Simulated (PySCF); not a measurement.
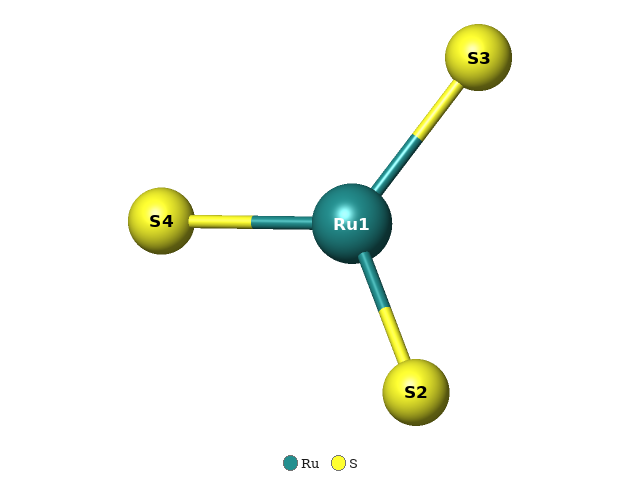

Charge 0, singlet. Harmonic vibrations computed with RKS-based PBE0, Ru def2-SVP with ECP28, S def2-SVP; scalar-relativistic core potentials; density fitting (PySCF 2.14.0) at a stationary point of the same level. Other spin states may lie lower.

### How many imaginary frequencies does it have?

A minimum: no imaginary frequency, and the lowest mode lies at 75 cm⁻¹.

### How many vibrational modes are there, and where do they lie?

6 modes: 75, 168, 168, 526, 586, 586 cm⁻¹.

Cost: the PySCF run behind this (4 atoms in its input) took 10 s on 4 threads (processor not recorded).
